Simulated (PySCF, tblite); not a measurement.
**C₅H₁₀GeOS: geometry, infrared bands and NMR shifts**

What infrared bands and NMR shifts should C₅H₁₀GeOS (`C=C([S][GeH3])C(=O)CC`) show?

The runs use tblite 0.8.0 and PySCF 2.14.0, with density-fitted response routines of our own; the level of theory stands in each step. All values are computed, except where a source is named. Atoms are numbered from 0 throughout.

## (1) Starting geometry

18 atoms, charge 0, multiplicity 1; geometry from: force field or distance geometry start.

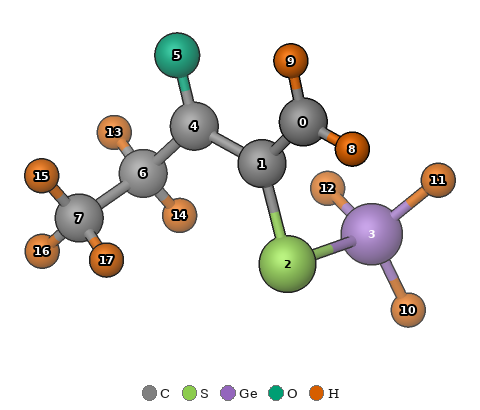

As it starts; carbon grey, sulfur green, germanium purple, oxygen teal, hydrogen orange, atoms numbered.

## (2) Relaxing the molecule with GFN2-xTB

What the job is given:

```
{"job": {"kind": "relax", "xc": "GFN2-xTB", "basis": "xTB"}, "charge": 0, "multiplicity": 1}
C     -0.927700     0.308100     2.073700
C     -0.395200     0.306300     0.846200
S     -0.865700     1.588200    -0.297000
Ge    -2.563000     0.397900    -1.119000
C      0.608000    -0.730800     0.477900
O      0.924900    -1.632400     1.289000
C      1.295200    -0.704200    -0.871800
C      2.501900     0.236600    -0.842500
H     -1.652800     1.067600     2.348100
H     -0.683400    -0.434200     2.822100
H     -3.272600     1.185100    -2.238000
H     -3.575700     0.088100     0.028600
H     -2.026700    -0.944300    -1.670700
H      1.647500    -1.732600    -1.125100
H      0.585100    -0.387400    -1.663800
H      3.225600    -0.096400    -0.067000
H      2.993500     0.225300    -1.836500
H      2.172200     1.265200    -0.622200
```

Run with:

```
$ OMP_NUM_THREADS=1 python probes_run.py task.json out
```

The driver reads the jobs from task.json and runs them one after another.

The log of the run:

```text
step      E/eV     max force
  0    -680.62449    2.810
  1    -680.69606    2.949
  2    -680.76201    0.461
  3    -680.78034    0.329
  4    -680.79690    0.335
  5    -680.80079    0.199
  6    -680.80445    0.152
  7    -680.80623    0.150
  8    -680.80846    0.124
  9    -680.81114    0.129
 10    -680.81360    0.127
 11    -680.81515    0.087
 12    -680.81603    0.072
 13    -680.81672    0.066
 14    -680.81746    0.075
 15    -680.81823    0.085
 16    -680.81894    0.065
 17    -680.81949    0.055
 18    -680.81988    0.045
 19    -680.82020    0.056
 20    -680.82056    0.068
 21    -680.82103    0.063
 22    -680.82157    0.054
 23    -680.82208    0.048
 24    -680.82252    0.041
 25    -680.82295    0.061
 26    -680.82339    0.058
 27    -680.82377    0.051
 28    -680.82408    0.055
 29    -680.82442    0.056
 30    -680.82488    0.065
 31    -680.82541    0.071
 32    -680.82590    0.080
 33    -680.82632    0.087
 34    -680.82678    0.081
 35    -680.82743    0.076
 36    -680.82821    0.077
 37    -680.82889    0.065
 38    -680.82940    0.061
 39    -680.82982    0.058
 40    -680.83025    0.054
 41    -680.83064    0.047
 42    -680.83097    0.046
 43    -680.83127    0.048
 44    -680.83158    0.045
 45    -680.83190    0.049
 46    -680.83220    0.048
 47    -680.83251    0.049
 48    -680.83289    0.060
 49    -680.83333    0.060
 50    -680.83369    0.042
 51    -680.83394    0.041
 52    -680.83414    0.036
 53    -680.83437    0.044
 54    -680.83460    0.056
 55    -680.83480    0.053
 56    -680.83495    0.037
 57    -680.83507    0.030
 58    -680.83520    0.033
 59    -680.83534    0.032
 60    -680.83546    0.032
 61    -680.83558    0.030
 62    -680.83572    0.042
 63    -680.83588    0.035
 64    -680.83610    0.039
 65    -680.83634    0.040
 66    -680.83661    0.036
 67    -680.83687    0.037
 68    -680.83710    0.037
 69    -680.83732    0.055
 70    -680.83757    0.045
 71    -680.83786    0.042
 72    -680.83808    0.031
 73    -680.83819    0.034
 74    -680.83834    0.039
 75    -680.83855    0.041
 76    -680.83881    0.051
 77    -680.83907    0.040
 78    -680.83931    0.042
 79    -680.83952    0.038
 80    -680.83977    0.063
 81    -680.84005    0.069
 82    -680.84028    0.046
 83    -680.84045    0.042
 84    -680.84058    0.045
 85    -680.84073    0.039
 86    -680.84091    0.032
 87    -680.84110    0.035
 88    -680.84121    0.038
 89    -680.84140    0.044
 90    -680.84163    0.052
 91    -680.84193    0.046
 92    -680.84226    0.064
 93    -680.84260    0.095
 94    -680.84300    0.074
 95    -680.84336    0.176
 96    -680.84325    0.163
 97    -680.84419    0.074
 98    -680.84449    0.048
 99    -680.84513    0.048
100    -680.84541    0.048
101    -680.84600    0.077
102    -680.84639    0.083
103    -680.84678    0.046
104    -680.84715    0.063
105    -680.84764    0.063
106    -680.84818    0.059
107    -680.84865    0.065
108    -680.84900    0.058
109    -680.84926    0.061
110    -680.84945    0.037
111    -680.84962    0.056
112    -680.84984    0.050
113    -680.85011    0.057
114    -680.85032    0.044
115    -680.85053    0.048
116    -680.85075    0.030
117    -680.85088    0.108
118    -680.85114    0.035
119    -680.85131    0.031
120    -680.85152    0.050
121    -680.85163    0.037
122    -680.85179    0.033
123    -680.85207    0.031
124    -680.85219    0.055
125    -680.85247    0.039
126    -680.85261    0.149
127    -680.85292    0.048
128    -680.85311    0.051
129    -680.85350    0.065
130    -680.85377    0.048
131    -680.85428    0.098
132    -680.85487    0.055
133    -680.85521    0.167
134    -680.85580    0.087
135    -680.85630    0.049
136    -680.85681    0.160
137    -680.85707    0.054
138    -680.85726    0.049
139    -680.85766    0.124
140    -680.85800    0.148
141    -680.85895    0.123
142    -680.85940    0.344
143    -680.86125    0.083
144    -680.86276    0.131
145    -680.86507    0.376
146    -680.86595    0.244
147    -680.86964    0.124
148    -680.87182    0.253
149    -680.87550    0.168
150    -680.88084    0.240
151    -680.87992    0.313
152    -680.88464    0.299
153    -680.88443    0.774
154    -680.89119    0.305
155    -680.89498    0.159
156    -680.90098    0.182
157    -680.91187    0.194
158    -680.91873    0.210
159    -680.93213    0.247
160    -680.94337    0.213
161    -680.94220    0.540
162    -680.95764    0.183
163    -680.96279    0.161
164    -680.97367    0.231
165    -680.97885    0.272
166    -680.98346    0.171
167    -680.98987    0.162
168    -680.99260    0.102
169    -680.99407    0.114
170    -680.99587    0.105
171    -680.99737    0.109
172    -680.99866    0.139
173    -681.00008    0.133
174    -681.00201    0.144
175    -681.00394    0.178
176    -681.00541    0.207
177    -681.00670    0.227
178    -681.00794    0.225
179    -681.00928    0.213
180    -681.01062    0.183
181    -681.01188    0.161
182    -681.01346    0.146
183    -681.01558    0.145
184    -681.01750    0.140
185    -681.01887    0.126
186    -681.01988    0.105
187    -681.02098    0.106
188    -681.02239    0.107
189    -681.02435    0.125
190    -681.02668    0.106
191    -681.02913    0.124
192    -681.03277    0.147
193    -681.03770    0.144
194    -681.04146    0.148
195    -681.04405    0.116
196    -681.04546    0.125
197    -681.04692    0.091
198    -681.04880    0.093
199    -681.05033    0.074
200    -681.05099    0.063
201    -681.05147    0.056
202    -681.05202    0.063
203    -681.05252    0.084
204    -681.05303    0.103
205    -681.05358    0.084
206    -681.05421    0.076
207    -681.05496    0.056
208    -681.05586    0.067
209    -681.05693    0.089
210    -681.05835    0.113
211    -681.06009    0.137
212    -681.06193    0.115
213    -681.06326    0.081
214    -681.06420    0.077
215    -681.06507    0.071
216    -681.06627    0.081
217    -681.06695    0.093
218    -681.06751    0.046
219    -681.06783    0.039
220    -681.06798    0.035
221    -681.06818    0.042
222    -681.06838    0.039
223    -681.06860    0.024
224    -681.06870    0.017
225    -681.06878    0.024
226    -681.06884    0.017
227    -681.06888    0.016
228    -681.06892    0.011
229    -681.06895    0.012
230    -681.06898    0.010
231    -681.06899    0.007
```

Hardware: 1 thread of Arm Neoverse V2, shared host.

Step by step: (not every step is listed)

| step | energy from step 0 (eV) | largest force (eV/Å) |
| --- | --- | --- |
| 0 | 0.0000 | 2.8103 |
| 1 | -0.0716 | 2.9485 |
| 2 | -0.1375 | 0.4612 |
| 3 | -0.1558 | 0.3295 |
| 4 | -0.1724 | 0.3348 |
| 5 | -0.1763 | 0.1987 |
| 6 | -0.1800 | 0.1518 |
| 7 | -0.1817 | 0.1502 |
| 8 | -0.1840 | 0.1236 |
| 29 | -0.1999 | 0.0563 |
| 50 | -0.2092 | 0.0423 |
| 71 | -0.2134 | 0.0415 |
| 92 | -0.2178 | 0.0640 |
| 113 | -0.2256 | 0.0571 |
| 134 | -0.2313 | 0.0873 |
| 155 | -0.2705 | 0.1585 |
| 176 | -0.3809 | 0.2067 |
| 197 | -0.4224 | 0.0914 |
| 218 | -0.4430 | 0.0457 |
| 226 | -0.4443 | 0.0168 |
| 227 | -0.4444 | 0.0158 |
| 228 | -0.4444 | 0.0115 |
| 229 | -0.4445 | 0.0118 |
| 230 | -0.4445 | 0.0097 |
| 231 | -0.4445 | 0.0066 |

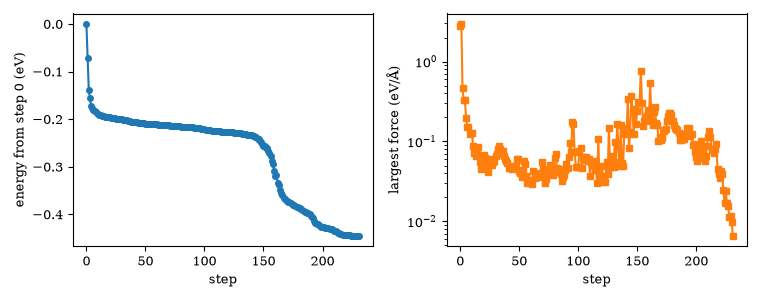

Energy and largest force along the relaxation.

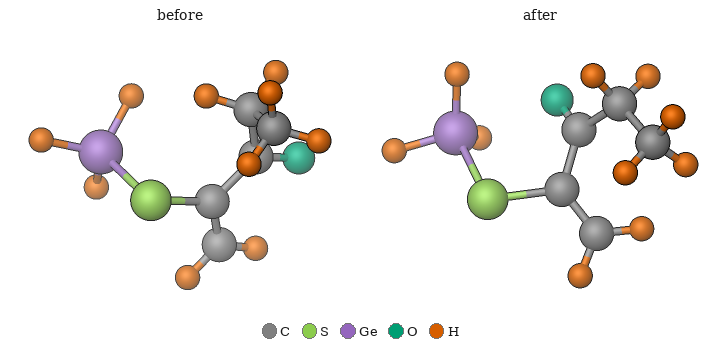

The geometry before (left) and after (right).

Close pairs (by a distance rule), those that changed most:

| bond | before (Å) | after (Å) | change (Å) |
| --- | --- | --- | --- |
| Ge3–H11 | 1.562 | 1.494 | -0.068 |
| Ge3–H12 | 1.547 | 1.498 | -0.049 |
| C4–O5 | 1.253 | 1.216 | -0.037 |
| Ge3–H10 | 1.541 | 1.515 | -0.027 |
| C7–H15 | 1.112 | 1.086 | -0.025 |
| C6–H13 | 1.116 | 1.093 | -0.023 |
| C7–H16 | 1.109 | 1.088 | -0.021 |
| C7–H17 | 1.102 | 1.087 | -0.016 |

The next job starts from the end point, and lists it.

## (3) Infrared spectrum with GFN2-xTB

What the job is given:

```
{"job": {"kind": "ir", "xc": "GFN2-xTB", "basis": "xTB"}, "charge": 0, "multiplicity": 1}
C      0.106766     0.876155     1.729819
C     -0.414566     0.554228     0.550244
S     -1.786706     1.462141    -0.112852
Ge    -3.027248    -0.100873    -1.107941
C      0.011523    -0.574643    -0.302923
O     -0.819715    -1.349070    -0.737802
C      1.451233    -0.714778    -0.738350
C      2.514915     0.126072    -0.050637
H     -0.304567     1.685601     2.306846
H      0.920287     0.325757     2.166270
H     -4.236740     0.744752    -1.449044
H     -3.462531    -1.178658    -0.170075
H     -2.468521    -0.610490    -2.401380
H      1.705498    -1.776711    -0.686150
H      1.428266    -0.460733    -1.804663
H      2.712546    -0.231102     0.956070
H      3.442339     0.058232    -0.615138
H      2.218460     1.170438    -0.000285
```

The log of the run:

```text
mode    cm-1     km/mol
  1     -52.0      2.27
  2      44.0      2.48
  3      52.8      4.34
  4     147.5     17.60
  5     205.4      1.28
  6     213.7      4.65
  7     257.0      1.67
  8     286.7      5.41
  9     313.9      2.27
 10     325.6      2.86
 11     393.0     26.42
 12     480.8     17.63
 13     495.8     87.74
 14     538.9      4.35
 15     553.2     16.89
 16     596.4     38.08
 17     642.3      0.74
 18     686.7     25.12
 19     740.7    451.24
 20     793.8     30.76
 21     811.5     20.18
 22     822.9    158.18
 23     875.9     48.50
 24     880.6    115.77
 25     979.8     86.21
 26    1049.1      1.86
 27    1080.2     18.43
 28    1116.4      0.33
 29    1200.6     99.86
 30    1227.2      0.12
 31    1319.5      1.14
 32    1382.4     16.38
 33    1414.1      6.04
 34    1430.2     15.57
 35    1493.8      6.36
 36    1508.0      5.86
 37    1636.9     35.73
 38    1678.0    192.27
 39    1895.7    200.96
 40    1986.2    315.45
 41    2048.1    399.82
 42    2933.0      5.00
 43    2975.5      7.57
 44    3037.7     28.81
 45    3051.6     25.61
 46    3053.1     13.31
 47    3116.9      1.72
 48    3147.1     13.52
```

Hardware: 1 thread of Arm Neoverse V2, shared host.

Which atoms move in the most intense modes:

| cm⁻¹ | km/mol | atoms |
| --- | --- | --- |
| 741 | 451.2 | H12 38 %, H11 36 %, H10 22 % |
| 823 | 158.2 | H11 44 %, H12 25 %, H10 24 % |
| 881 | 115.8 | H10 46 %, H12 36 %, H11 14 % |
| 1201 | 99.9 | C4 49 %, C1 19 %, C6 10 % |
| 1678 | 192.3 | C4 60 %, O5 38 % |
| 1896 | 201.0 | H10 80 %, H12 11 % |
| 1986 | 315.4 | H12 67 %, H10 17 %, H11 15 % |
| 2048 | 399.8 | H11 76 %, H12 21 % |

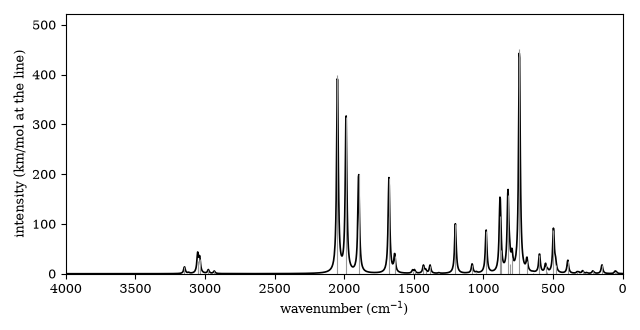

The infrared spectrum from these modes, unscaled. Lines are broadened to a width of 14 cm⁻¹ (Lorentzian).

## (4) Shielding tensors: PBE0/pcSseg-1

Settings changed since step 3:

```diff
@@ -1,2 +1,2 @@
-{"job": {"kind": "ir", "xc": "GFN2-xTB", "basis": "xTB"}, "charge": 0, "multiplicity": 1}
+{"job": {"kind": "nmr", "xc": "PBE0", "basis": "pcSseg-1"}, "charge": 0, "multiplicity": 1}
 C      0.106766     0.876155     1.729819
```

Method: GIAO PBE0/pcSseg-1 NMR shielding, non-relativistic, gas phase.

The log of the run:

```text
coarse grid: 69536 points
cycle   1  E = -2745.7957649880  dE =  3.921e-01  |g| = 1.150e+00  |ddm| = 4.030e+00
cycle   2  E = -2745.3938094858  dE =  4.020e-01  |g| = 1.823e+00  |ddm| = 2.230e+00
cycle   3  E = -2745.9249254410  dE = -5.311e-01  |g| = 4.420e-01  |ddm| = 1.865e+00
cycle   4  E = -2745.9596194068  dE = -3.469e-02  |g| = 8.444e-02  |ddm| = 4.012e-01
cycle   5  E = -2745.9606186648  dE = -9.993e-04  |g| = 1.928e-02  |ddm| = 1.003e-01
cycle   6  E = -2745.9607048069  dE = -8.614e-05  |g| = 9.104e-03  |ddm| = 3.494e-02
cycle   7  E = -2745.9607249209  dE = -2.011e-05  |g| = 2.565e-03  |ddm| = 1.018e-02
cycle   8  E = -2745.9607264749  dE = -1.554e-06  |g| = 7.128e-04  |ddm| = 2.996e-03
final grid: 145752 points
cycle   9  E = -2745.9607324101  dE =  1.639e-07  |g| = 1.301e-03  |ddm| = 3.157e-03
cycle  10  E = -2745.9607314840  dE =  9.261e-07  |g| = 2.515e-03  |ddm| = 3.082e-03
cycle  11  E = -2745.9607327579  dE = -1.274e-06  |g| = 2.114e-04  |ddm| = 2.121e-03
cycle  12  E = -2745.9607327681  dE = -1.020e-08  |g| = 3.291e-05  |ddm| = 2.261e-04
cycle  13  E = -2745.9607327683  dE = -2.351e-10  |g| = 9.727e-06  |ddm| = 4.098e-05
converged SCF energy = -2745.9607327683

GIAO shielding tensors (ppm)
atom      isotropic    diamagn.    paramagn.     s11        s22        s33       span
  0 C       60.597     253.315    -192.718    -49.709     67.148    164.352    214.062
  1 C       39.213     266.405    -227.192    -61.346     47.679    131.305    192.651
  2 S      567.378    1057.127    -489.750    334.147    507.928    860.057    525.910
  3 Ge    1492.946    2754.041   -1261.095   1346.934   1495.634   1636.270    289.336
  4 C      -26.240     250.553    -276.792   -104.318    -64.035     89.634    193.951
  5 O     -289.307     403.366    -692.673   -809.068   -384.772    325.919   1134.986
  6 C      148.644     252.481    -103.836    133.614    137.476    174.844     41.230
  7 C      173.466     248.279     -74.813    165.383    176.959    178.057     12.673
  8 H       25.387      30.693      -5.306     21.177     25.040     29.944      8.767
  9 H       26.027      32.948      -6.921     20.639     26.952     30.490      9.851
 10 H       27.355      27.874      -0.519     20.007     22.446     39.613     19.605
 11 H       26.739      28.948      -2.209     20.520     21.858     37.839     17.319
 12 H       26.993      29.148      -2.156     20.193     23.046     37.739     17.545
 13 H       28.949      30.823      -1.874     24.165     29.302     33.380      9.215
 14 H       29.274      31.176      -1.903     24.743     29.504     33.575      8.832
 15 H       30.623      30.777      -0.154     26.806     28.575     36.489      9.683
 16 H       30.484      27.489       2.995     25.573     27.953     37.927     12.354
 17 H       30.177      30.875      -0.698     25.853     30.335     34.342      8.489
```

Run time: 55 s. Hardware: 1 thread of Arm Neoverse V2, shared host; peak memory 0.99 GiB.

Shifts follow as δ = σ(reference) − σ, with reference shieldings (ppm) from runs at the same level and on the same kind of geometry: ¹H TMS 31.72, ¹³C TMS 186.9, ¹⁷O H2O 336.1, ³³S CS2 504, ⁷³Ge GeMe4 1331. The references are single molecules in the gas phase, so shifts against H2O, NH3, PH3, H3PO4 or CFCl3 are not on the usual liquid scales and can be off by tens of ppm. Atoms listed in one row are averaged.

| atoms | environment | σ (ppm) | δ (ppm) |
| --- | --- | --- | --- |
| C4 | ketone carbonyl carbon | -26.2 | 213.2 |
| C1 | α carbon of a C=C–C=O unit | 39.2 | 147.7 |
| C0 | β carbon of a C=C–C=O unit | 60.6 | 126.3 |
| C6 | sp3 CH2 α to a carbonyl | 148.6 | 38.3 |
| C7 | methyl carbon | 173.5 | 13.5 |
| H8 | hydrogen on a β carbon of a C=C–C=O unit | 25.39 | 6.33 |
| H9 | hydrogen on a β carbon of a C=C–C=O unit | 26.03 | 5.69 |
| H10, H11, H12 | hydrogen on a germanium bonded to S | 27.03 | 4.69 |
| H13, H14 | hydrogen on an sp3 CH2 α to a carbonyl | 29.11 | 2.61 |
| H15, H16, H17 | hydrogen on a methyl carbon | 30.43 | 1.29 |
| S2 | sulfur bonded to C, Ge | 567 | -64 |
| Ge3 | germanium bonded to S, 3 H | 1493 | -162 |
| O5 | ketone oxygen | -289.3 | 625.4 |

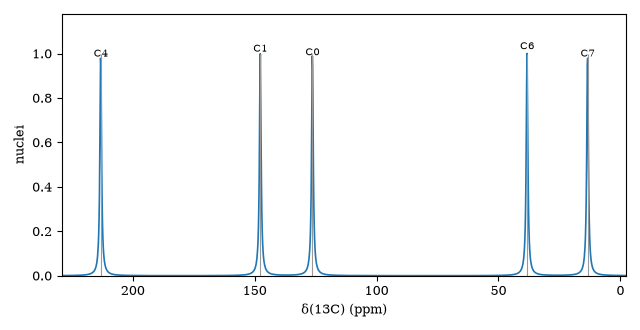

¹³C lines at the computed shifts, without couplings. Lines are broadened to a width of 0.80 ppm (Lorentzian).

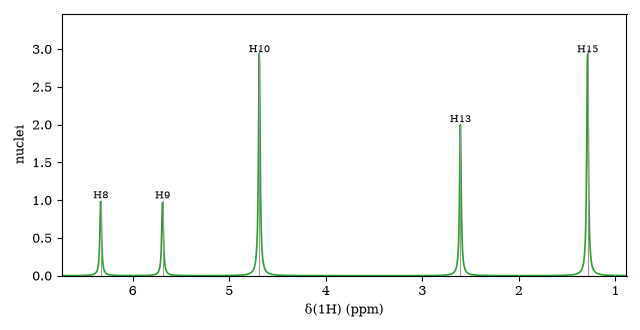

¹H lines at the computed shifts, without couplings. Lines are broadened to a width of 0.02 ppm (Lorentzian).

Charges from the same density, by scheme (e):

| atoms | Mulliken | IAO | Hirshfeld | ESP fit |
| --- | --- | --- | --- | --- |
| C0 | -0.01 | -0.31 | -0.09 | -0.45 |
| C1 | -0.48 | -0.14 | -0.02 | 0.08 |
| S2 | -0.10 | -0.11 | -0.08 | -0.25 |
| Ge3 | 0.22 | 0.47 | 0.27 | 0.19 |
| C4 | 0.37 | 0.38 | 0.17 | 0.46 |
| O5 | -0.40 | -0.40 | -0.18 | -0.45 |
| C6 | -0.27 | -0.30 | -0.07 | 0.02 |
| C7 | -0.28 | -0.42 | -0.12 | -0.30 |

Hirshfeld charges:

C0 -0.09; C1 -0.02; S2 -0.08; Ge3 0.27; C4 0.17; O5 -0.18; C6 -0.07; C7 -0.12; H8 0.05; H9 0.05; H10 -0.09; H11 -0.07; H12 -0.07; H13 0.05; H14 0.06; H15 0.04; H16 0.05; H17 0.04

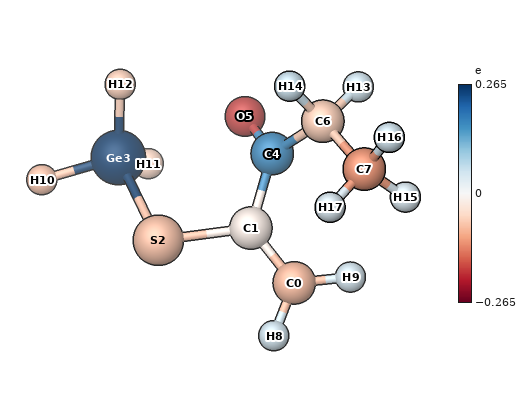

Hirshfeld charges, as colours on the atoms.

Mayer bond orders: C0–C1 1.87, C1–S2 1.07, S2–Ge3 0.91, C1–C4 0.92, C4–O5 1.86, C4–C6 1.00, C6–C7 1.07.

## (5) Results

| quantity | value |
| --- | --- |
| strongest single infrared mode (GFN2-xTB) | 741 cm⁻¹, 451 km/mol |
| zero-point energy (GFN2-xTB) | 81.4 kcal/mol |
| ¹³C shifts against TMS (PBE0/pcSseg-1) | 213.2, 147.7, 126.3, 38.3, 13.5 ppm |
| ¹H shifts against TMS (PBE0/pcSseg-1, means over atoms taken as alike) | 6.33, 5.69, 4.69, 2.61, 1.29 ppm |
| ³³S shifts against CS2 (PBE0/pcSseg-1) | -64 ppm |
| ⁷³Ge shifts against GeMe4 (PBE0/pcSseg-1) | -162 ppm |
| ¹⁷O shifts against H2O (PBE0/pcSseg-1) | 625.4 ppm |

**Reading.** Over 231 steps the energy fell by 0.444 eV; of the close pairs, Ge3–H11 changed most, 1.562 to 1.494 Å. The lowest mode is imaginary (52i cm⁻¹), so the xTB geometry is not a minimum. The strongest single mode, at 741 cm⁻¹, moves mainly H12 and H11. Unscaled tight-binding wavenumbers are off by several per cent, some by more. Its intensities can rank the bands wrongly. The most deshielded carbon is C4 (ketone carbonyl carbon), at 213.2 ppm: low-lying n→π* states of the double bond to the heteroatom give a large paramagnetic term (-277 ppm). At PBE0/pcSseg-1: The largest span, 1135 ppm, is at O5, where the paramagnetic term is -693 ppm. Spin-orbit coupling is left out, which matters for shieldings and couplings at and beside the heavy atoms.
